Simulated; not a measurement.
# CuPd: band edges up the ladder

Aim: the gap, band edges and levels at named points of CuPd.

Program: an electronic-structure code. Level of theory: DFT PBEsol, scalar-relativistic, plane waves, PAW. These are calculated values, not measurements.

That is the level of the relaxation; later steps name their own.

## Step 1: Starting point

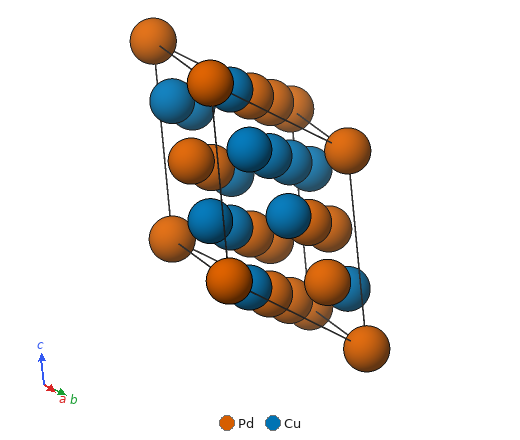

The starting structure, seen slightly off an axis (palladium orange, copper blue). Atoms on the faces are drawn again on the opposite ones.

Coordinates:

```xyz
16
Lattice="-3.7540 -3.7540 3.7540 3.7540 3.7540 3.7540 -3.7540 3.7540 -3.7540" Properties=species:S:1:pos:R:3 pbc="T T T"
Pd    0.0000    0.0000    0.0000
Cu   -3.7540    1.8770   -1.8770
Cu   -1.8770    3.7540   -1.8770
Pd   -3.7540    0.0000    0.0000
Pd   -1.8770    1.8770    0.0000
Cu    0.0000    3.7540    0.0000
Cu   -3.7540   -1.8770    1.8770
Cu   -1.8770    0.0000    1.8770
Pd    0.0000    1.8770    1.8770
Pd    1.8770    3.7540    1.8770
Cu   -1.8770   -1.8770    3.7540
Pd    0.0000    0.0000    3.7540
Pd    1.8770    1.8770    3.7540
Cu   -3.7540    1.8770    1.8770
Cu   -1.8770    3.7540    1.8770
Pd   -1.8770    1.8770    3.7540
```

## Step 2: A first look at the start

input.yaml

```yaml
crystal:
  lattice:
    - [-3.754, -3.754, 3.754]
    - [3.754, 3.754, 3.754]
    - [-3.754, 3.754, -3.754]
  atoms:
    - { symbol: Pd, position: [0.0, 0.0, 0.0] }
    - { symbol: Cu, position: [0.25, 0.0, 0.75] }
    - { symbol: Cu, position: [0.0, 0.25, 0.75] }
    - { symbol: Pd, position: [0.5, 0.0, 0.5] }
    - { symbol: Pd, position: [0.25, 0.25, 0.5] }
    - { symbol: Cu, position: [0.0, 0.5, 0.5] }
    - { symbol: Cu, position: [0.75, 0.0, 0.25] }
    - { symbol: Cu, position: [0.5, 0.25, 0.25] }
    - { symbol: Pd, position: [0.25, 0.5, 0.25] }
    - { symbol: Pd, position: [0.0, 0.75, 0.25] }
    - { symbol: Cu, position: [0.75, 0.25, 0.0] }
    - { symbol: Pd, position: [0.5, 0.5, 0.0] }
    - { symbol: Pd, position: [0.25, 0.75, 0.0] }
    - { symbol: Cu, position: [0.75, 0.5, 0.75] }
    - { symbol: Cu, position: [0.5, 0.75, 0.75] }
    - { symbol: Pd, position: [0.75, 0.75, 0.5] }
basis:
  ecutwfc: 420
kpoints:
  mp_grid: { grid: [4, 4, 4] }
hamiltonian:
  xc: pbesol
scf:
  occupations: { method: gaussian, width: 0.1 }
output:
  forces: true
  stress: true
  eigenvalues: true
```

Run with:

```
> dft run input.yaml --threads 4 --pin off --max-ram 10240MiB --backend cpu --events-out ev --progress --plain --runs-dir out
```

The program printed (excerpt; [...] marks lines left out):

```text
Warning: RAYON_NUM_THREADS=4 ignored (pool sized by the plan → 4); use --threads N
[...]
Pseudopotentials: kind: paw
Pseudopotential: Pd, paw, valence charge 18, recommended cutoff 420 eV (normal), Pd.paw
Pseudopotential: Cu, paw, valence charge 19, recommended cutoff 420 eV (normal), Cu.paw
Functional definition: PBEsol
[...]
Crystal: 16 atoms, lattice volume = 211.613 Å³
Basis set: ecut = 420 eV, 4093 PW (Γ), exchange–correlation on 90×90×90 points (8 copies of the dense FFT grid, shifted against one another)
Bands: 178, of which v1, the nominal top of the filled ones, is band 148 counted from 1 (147 counted from 0)
Symmetry: 4 space group operations
Space group: Fmm2 (ITA 42), of the structure as read, at distance tolerance 6.0e-5 Å
[...]
Entropy (-TS):   -0.042828 eV (-2.677 meV/atom)
Fermi energy:    18.234204 eV
[...]
--- Forces (eV/Å), atoms counted from 1 ---
  atom   1  Pd     0.67029063     0.05866164    -0.00352964
  atom   2  Cu    -0.22164976    -0.00133595     0.00609694
  atom   3  Cu     0.22164976     0.00133595     0.00609694
  atom   4  Pd    -0.70094898     0.70094898     0.61492129
  atom   5  Pd     0.05866164     0.67029063    -0.00352964
  atom   6  Cu    -0.01287373     0.01287373    -0.22797864
  atom   7  Cu     0.21833087     0.21833087     0.26039949
  atom   8  Cu    -0.21833087    -0.21833087     0.26039949
[...]
--- Stress (GPa, compression-positive) ---
       -0.878523       0.091750       0.000000
        0.091750      -0.878523       0.000000
        0.000000       0.000000      -1.981915
  P = ⅓ Tr σ = -1.2463 GPa (-12.463 kbar)
--- Band table (eV; the first three rows and the last of 18) ---
[...]
```

It took 15 s on 4 threads of Intel Xeon Platinum 8375C at 2.90GHz (Ice Lake), shared host; peak memory 1.3 GiB.

Read-out: pressure -1.2 GPa, largest force 1.17 eV/Å, gap on this mesh none (metal). Stress or forces are large, so a loose relaxation on a coarse mesh comes first.

## Step 3: Coarse relaxation

input.yaml, as its differences from that of step 2:

```diff
@@ -34 +34,6 @@
   eigenvalues: true
+relax:
+  adjacent_minimum: "off"
+  f_tol: 0.05
+  max_steps: 80
+  cell: { stress_tol: 0.5 }
```

Run with:

```
> dft run input.yaml --threads 4 --pin off --max-ram 10240MiB --backend cpu --events-out ev --progress --plain --runs-dir out
```

The program printed:

```text
Warning: RAYON_NUM_THREADS=4 ignored (pool sized by the plan → 4); use --threads N
Engine: dft, x86_64-unknown-linux-gnu
[... 4 set-up lines as earlier in the session ...]
  exchange = pbesol_x
  correlation = pbesol_c
Crystal: 16 atoms, lattice volume = 211.613 Å³
Basis set: ecut = 420 eV, 4093 PW (Γ), exchange–correlation on 90×90×90 points (8 copies of the dense FFT grid, shifted against one another)
Bands: 178, of which v1, the nominal top of the filled ones, is band 148 counted from 1 (147 counted from 0)
[... 2 set-up lines as earlier in the session ...]
k-points: 18 of 64 (time reversal used)
Non-local potential: Pd, projectors of the file, l = 0: 2, l = 1: 2, l = 2: 2, l = 3: 1
Non-local potential: Cu, projectors of the file, l = 0: 3, l = 1: 2, l = 2: 3, l = 3: 1
PAW form: soft (Blöchl's): semilocal exchange-correlation on the pseudo side does not see the compensation charge
PAW frozen core: Pd, regenerated for the run's functional, and the local potential with it (the file was generated under x = pbe(κ = 0.804, μ = 0.2195149727645171), c = pbe(β = 0.06672455060314922))
PAW frozen core: Cu, regenerated for the run's functional, and the local potential with it (the file was generated under x = pbe(κ = 0.804, μ = 0.2195149727645171), c = pbe(β = 0.06672455060314922))
PAW one-centre angular grid: Pd, 590 points (default); XC on 64 Gauss nodes
PAW one-centre angular grid: Cu, 590 points (default); XC on 64 Gauss nodes
Initial density: superposition of atomic densities (neutral atoms: chi_scale 0, normalization atom), corrected by the library's trained network
Initial wavefunctions: pseudopotential atomic-orbital guess
Functional: x = pbesol(κ = 0.804, μ = 0.12345679012345678), c = pbesol(β = 0.046)
SCF iter   1: F=—  HF=-107964.455018 eV  |F-HF|=—  |Δ(HF+E_count)|=         —  Δρ=1.61e-2  dr2=3.98e-1  ethr=1.77e-3  ⟨swp⟩=5.0  Hψ=11247  notcnv=0  defer=234
preconditioner: auto → Kerker (q_TF=auto, 2.885 Å⁻¹)  [metal: Δε(μ)=0.029 eV  Ē_g=9.347 eV  σ=0.100 eV  W_gap=0.16  n_scr=78 (ndim 8)  ℏωp=33.1 eV  f_vac=0.000  D(μ)=9.44/eV (n_scr^D=78)]
SCF iter   2: F=—  HF=-107964.374649 eV  |F-HF|=—  |Δ(HF+E_count)|=   8.04e-2  Δρ=4.45e-3  dr2=6.27e-2  ethr=1.35e-4  ⟨swp⟩=2.2  Hψ=5017  notcnv=0  defer=382
SCF iter   3: F=—  HF=-107964.365178 eV  |F-HF|=—  |Δ(HF+E_count)|=   9.47e-3  Δρ=2.05e-3  dr2=1.15e-2  ethr=2.12e-5  ⟨swp⟩=1.9  Hψ=3500  notcnv=0  defer=382
SCF iter   4: F=—  HF=-107964.363065 eV  |F-HF|=—  |Δ(HF+E_count)|=   2.11e-3  Δρ=4.80e-4  dr2=1.27e-3  ethr=3.88e-6  ⟨swp⟩=2.1  Hψ=3908  notcnv=0  defer=382
SCF iter   5: F=—  HF=-107964.362931 eV  |F-HF|=—  |Δ(HF+E_count)|=   1.34e-4  Δρ=2.40e-4  dr2=2.34e-4  ethr=4.28e-7  ⟨swp⟩=2.1  Hψ=4173  notcnv=0  defer=382
SCF iter   6: F=—  HF=-107964.362943 eV  |F-HF|=—  |Δ(HF+E_count)|=   1.18e-5  Δρ=2.41e-4  dr2=1.04e-4  ethr=7.91e-8  ⟨swp⟩=2.0  Hψ=5356  notcnv=0  defer=382
SCF iter   7: F=—  HF=-107964.362921 eV  |F-HF|=—  |Δ(HF+E_count)|=   2.22e-5  Δρ=4.07e-5  dr2=5.73e-6  ethr=3.51e-8  ⟨swp⟩=2.0  Hψ=5333  notcnv=0  defer=382
SCF iter   8: F=—  HF=-107964.363177 eV  |F-HF|=—  |Δ(HF+E_count)|=   2.56e-4  Δρ=2.16e-5  dr2=1.01e-6  ethr=1.93e-9  ⟨swp⟩=2.1  Hψ=5198  notcnv=0  defer=383
SCF iter   9: F=-107964.363177 eV  HF=-107964.363177 eV  |F-HF|=4.76e-8  |Δ(HF+E_count)|=   1.98e-7  Δρ=4.41e-6  dr2=5.80e-8  ethr=3.38e-11  ⟨swp⟩=7.8  Hψ=15464  notcnv=0
SCF 1 converged in 9 iterations: F = -107964.363177 eV  dr2 = 5.80e-8
relax step   1: F+E_penalty+E_count = -107964.36317662 eV  Δ(F+E_penalty+E_count) = +0.000e0 eV  max|allowed force component| = 7.009e-1 eV/Å  Δτ_max = 0.0000 Å  P = -1.246 GPa  Ω = 211.613 Å³  (9 SCF iters, dr2 threshold 1.00e-7 eV, accepted)
[... 14 lines left out ...]
relax step   2: F+E_penalty+E_count = -107964.56285681 eV  Δ(F+E_penalty+E_count) = -1.997e-1 eV  max|allowed force component| = 2.005e-1 eV/Å  Δτ_max = 0.0726 Å  P = -0.555 GPa  Ω = 210.035 Å³  energy of the carried Pulay correction = +7.348e-4 eV  (8 SCF iters, dr2 threshold 1.60e-6 eV, accepted)
[... 12 lines left out ...]
relax step   3: F+E_penalty+E_count = -107964.58803573 eV  Δ(F+E_penalty+E_count) = -2.518e-2 eV  max|allowed force component| = 9.777e-2 eV/Å  Δτ_max = 0.0205 Å  P = +0.253 GPa  Ω = 208.977 Å³  energy of the carried Pulay correction = +1.231e-3 eV  (7 SCF iters, dr2 threshold 1.60e-6 eV, accepted)
[... 12 lines left out ...]
relax step   4: F+E_penalty+E_count = -107964.59307076 eV  Δ(F+E_penalty+E_count) = -5.035e-3 eV  max|allowed force component| = 2.491e-2 eV/Å  Δτ_max = 0.0282 Å  P = -0.277 GPa  Ω = 209.536 Å³  energy of the carried Pulay correction = +9.687e-4 eV  (7 SCF iters, dr2 threshold 5.97e-7 eV, accepted)
[... 12 lines left out ...]
relax step   5: F+E_penalty+E_count = -107964.59180570 eV  Δ(F+E_penalty+E_count) = +1.265e-3 eV  max|allowed force component| = 2.497e-2 eV/Å  Δτ_max = 0.0000 Å  P = -0.268 GPa  Ω = 209.536 Å³  stress off target by 3.94e-1 GPa  SCF on the basis re-selected at this cell (its energy is not comparable with the rows above)  (6 SCF iters)
basis re-selected at this cell: Δ(F+E_penalty+E_count) = +1.265e-3 eV, ΔP = +0.009 GPa vs the last step (what re-selecting the basis moved, of the pressure what is left beyond the Pulay correction that the steps carried, after the strain that the cell walked since its last selection, with what the two solves' SCF thresholds leave and, on support functions, any second-order correction that the steps lacked; it is no measure of the basis error at this ecutwfc). This SCF's stress stands 3.94e-1 GPa from its target on what of the cell is left free (relax.cell.stress_tol is 5.00e-1 GPa) and its largest allowed force component is 2.50e-2 eV/Å (relax.f_tol is 5.00e-2 eV/Å): within both
SCF converged after 6 iterations
Free energy (F): -107964.591806 eV
Harris-Foulkes:  -107964.591806 eV  (|F-HF|=2.91e-10)
Internal energy: -107964.547923 eV  (E = F + TS)
E sigma→0 (E₀):  -107964.569864 eV
Entropy (-TS):   -0.043883 eV (-2.743 meV/atom)
Fermi energy:    18.437553 eV
--- Per-component energies (eV) ---
  E_band       = -3814.979870
  E_kinetic    = 6520.232947
  E_local      = -46795.876865  (includes V_loc(G=0)·N_el)
  E_nonlocal   = 4900.263537
  E_hartree    = 20216.349584
  E_xc         = -2055.870392
  E_vxc        = -2615.464198  (∫ρ·V_xc dr)
  E_paw        = -42502.826253  (= ΣΔE_a)
  E_vpaw       = -6256.835664  (= ΣTr[D̂ρ^β])
  E_aug_tail   = 0.003486  (compensation charges beyond the density's cutoff)
  E_ewald      = -48250.893776
  E_core_change = 4.069810  (= ΣΔE_core)
  E_smearing   = -0.043883  (= −TS)
  E_closure    = -0.000000  (closes the sum)
  Σ components = -107964.591806   (vs F -107964.591806, Δ=0.00e0)
--- Forces (eV/Å), atoms counted from 1 ---
  atom   1  Pd    -0.00168214     0.01032412     0.01136983
  atom   2  Cu     0.00742515    -0.00935943    -0.01376335
  atom   3  Cu    -0.00742515     0.00935943    -0.01376335
  atom   4  Pd    -0.00110533     0.00110533    -0.00863154
  atom   5  Pd     0.01032412    -0.00168214     0.01136983
  atom   6  Cu     0.00793273    -0.00793273     0.02496623
  atom   7  Cu    -0.00930724    -0.00930724    -0.00971905
  atom   8  Cu     0.00930724     0.00930724    -0.00971905
  atom   9  Pd     0.00499496     0.00499496    -0.00182969
  atom  10  Pd    -0.00499496    -0.00499496    -0.00182969
  atom  11  Cu    -0.00793273     0.00793273     0.02496623
  atom  12  Pd    -0.01032412     0.00168214     0.01136983
  atom  13  Pd     0.00110533    -0.00110533    -0.00863154
  atom  14  Cu    -0.00935943     0.00742515    -0.01376335
  atom  15  Cu     0.00935943    -0.00742515    -0.01376335
  atom  16  Pd     0.00168214    -0.01032412     0.01136983
  max |Σ_I F_I| component: 2.18e-6 eV/Å
--- Stress (GPa, compression-positive) ---
       -0.298489      -0.095301      -0.000000
       -0.095301      -0.298489      -0.000000
       -0.000000      -0.000000      -0.206849
  P = ⅓ Tr σ = -0.2679 GPa (-2.679 kbar)
--- Band table (eV; the first three rows and the last of 18) ---
  k-point 0: bands = ["-93.2382", "-93.2352", "-93.2326", "-93.2324", "-93.2230", "-93.2224", "-93.2220", "-93.2209", "-65.6124", "-65.5884", "-65.5155", "-65.5072", "-65.5016", "-65.4958", "-65.4897", "-65.4793", "-50.7908", "-50.7879", "-50.7857", "-50.7847", "-50.7783", "-50.7701", "-50.7675", "-50.7672", "-50.7657", "-50.7654", "-50.7604", "-50.7596", "-50.7555", "-50.7537", "-50.7519", "-50.7471", "-50.7455", "-50.7430", "-50.7417", "-50.7405", "-50.7343", "-50.7324", "-50.7318", "-50.7258", "-31.5427", "-31.4690", "-31.4390", "-31.4237", "-31.4046", "-31.3868", "-31.3853", "-31.3269", "-31.3229", "-31.2986", "-31.2797", "-31.2737", "-31.2474", "-31.2337", "-31.2290", "-31.2219", "-31.2054", "-31.1893", "-31.1872", "-31.1759", "-31.1709", "-31.1587", "-31.1513", "-31.1354", "10.2345", "13.0470", "13.3087", "13.4939", "13.5371", "13.5896", "13.6101", "13.8060", "13.9824", "14.0526", "14.0603", "14.0939", "14.1836", "14.4634", "14.4715", "14.5075", "14.7094", "14.7353", "14.7906", "14.9374", "14.9420", "14.9451", "15.0311", "15.0550", "15.1225", "15.1471", "15.1529", "15.1892", "15.1931", "15.1934", "15.2744", "15.3784", "15.4196", "15.4365", "15.4704", "15.4853", "15.5046", "15.5398", "15.5460", "15.5709", "15.5780", "15.7477", "15.7976", "15.8557", "15.8636", "15.9963", "16.4061", "16.4116", "16.4488", "16.4503", "16.4527", "16.4626", "16.5069", "16.5446", "16.5565", "16.5620", "16.6598", "16.6957", "16.7387", "16.7626", "16.8075", "16.8540", "16.8771", "16.9073", "16.9509", "16.9796", "17.0034", "17.0420", "17.0955", "17.1352", "17.1746", "17.2047", "17.6183", "17.6914", "17.9433", "18.0143", "18.0707", "18.1144", "18.1477", "18.1896", "18.4900", "19.1000", "19.2770", "19.7293", "19.7582", "19.8512", "19.8585", "19.8668", "19.9395", "20.0661", "20.0819", "20.2841", "20.4640", "20.8549", "20.8950", "21.4107", "27.1785", "27.4998", "28.0004", "28.8065", "28.8835", "28.9334", "29.0179", "29.2866", "29.4320", "29.5663", "29.5700", "29.7665", "29.8292", "30.0746", "30.0890", "30.3710", "30.4079", "30.5131"]
[... 3 lines left out ...]
--- Relaxed structure (4 steps of the walk, 4 accepted, 1 SCFs on fresh bases) ---
  F+E_penalty+E_count = -107964.59180570 eV   max|allowed force component| = 2.497e-2 eV/Å   (the final SCF, on the basis selected at the relaxed cell)
  cell:  # Å, volume = 209.5356 Å³
    - [-3.7765694839628963, -3.7765694839628963, 3.678888815729093]
    - [3.7765694839628963, 3.7765694839628963, 3.678888815729093]
    - [-3.7703680887425324, 3.7703680887425324, -3.678888815729093]
  atoms:
    - { symbol: Pd, position: [-0.00711342795270071, 0.0006314638352062701, -0.0037800818654256494] }
    - { symbol: Cu, position: [0.2525713926318346, -0.0006064417180203507, 0.7488938974203058] }
    - { symbol: Cu, position: [0.0004996608616739395, 0.2536774952115288, 0.7511061025796943] }
    - { symbol: Pd, position: [0.5156243528490632, 0.01562435284906313, 0.512736728101568] }
    - { symbol: Pd, position: [0.246666653912725, 0.2544115457006319, 0.5037800818654257] }
    - { symbol: Cu, position: [-0.010031624864080487, 0.48996837513591956, 0.49757934345519184] }
    - { symbol: Cu, position: [0.749402788662987, 0.003515298404057038, 0.25] }
    - { symbol: Cu, position: [0.5035152984040572, 0.249402788662987, 0.25000000000000006] }
    - { symbol: Pd, position: [0.24513167088261897, 0.5003425151542522, 0.25] }
    - { symbol: Pd, position: [0.00034251515425218204, 0.745131670882619, 0.25] }
    - { symbol: Cu, position: [0.7423890316807278, 0.2423890316807276, 0.002420656544808192] }
    - { symbol: Pd, position: [0.5006314638352062, 0.49288657204729924, -0.003780081865425649] }
    - { symbol: Pd, position: [0.252887624747495, 0.752887624747495, -0.01273672810156809] }
    - { symbol: Cu, position: [0.7536774952115288, 0.5004996608616739, 0.7511061025796943] }
    - { symbol: Cu, position: [0.4993935582819796, 0.7525713926318346, 0.7488938974203059] }
    - { symbol: Pd, position: [0.754411545700632, 0.746666653912725, 0.5037800818654257] }
```

Wall time 94 s (4 threads of Intel Xeon Platinum 8375C at 2.90GHz (Ice Lake), shared host); peak memory 1.4 GiB.

Step by step:

```
step  energy from step 1 (eV/cell)  largest force component (eV/Å)  pressure (GPa)  volume (Å³)
   1                        0.0000                          0.7009           -1.25       211.61
   2                       -0.1997                          0.2005           -0.56       210.04
   3                       -0.2249                          0.0978            0.25       208.98
   4                       -0.2299                          0.0249           -0.28       209.54
   5                       -0.2286                          0.0250           -0.27       209.54
```

Step 1 is the start. Step 5 repeats the geometry before it on a plane-wave basis chosen anew for that cell, so its energy need not be comparable with the rows above.

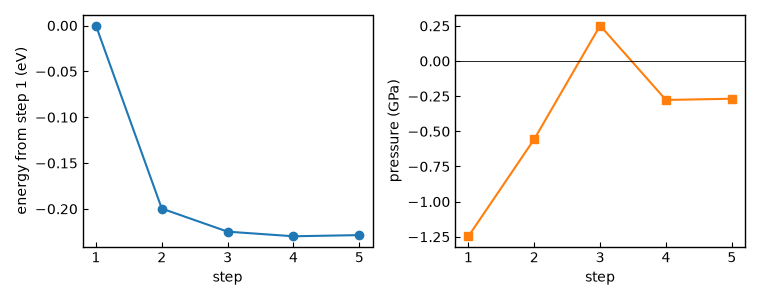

Energy and pressure along the relaxation.

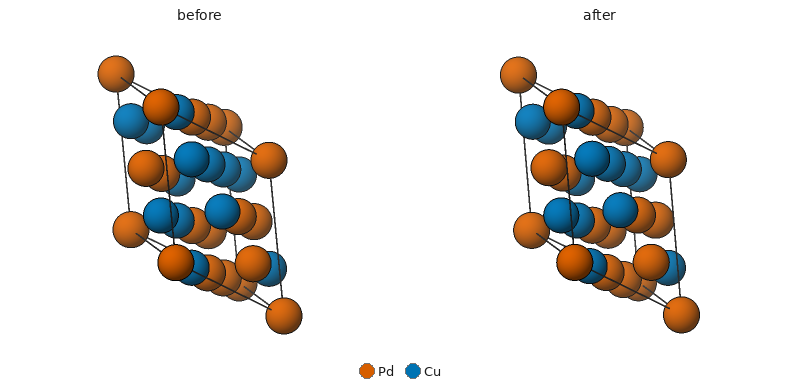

The structure before (left) and after (right) the relaxation, drawn at the same scale.

|  | before | after | change |
| --- | --- | --- | --- |
| a (Å) | 6.502 | 6.485 | -0.3 % |
| b (Å) | 6.502 | 6.485 | -0.3 % |
| c (Å) | 6.502 | 6.478 | -0.4 % |
| α (°) | 109.47 | 108.79 | -0.6 % |
| β (°) | 109.47 | 108.79 | -0.6 % |
| γ (°) | 109.47 | 110.88 | +1.3 % |
| volume (Å³/atom) | 13.23 | 13.10 | -1.0 % |
| shortest distance (Å) | 2.654 | 2.556 | -3.7 % |
| space group (0.01 Å) | Fmm2 | Fmm2 | same |

Forces and stress were held to the start's 4 operations: a distortion of lower symmetry was not tested.

(Continued in part 2 of 3.)
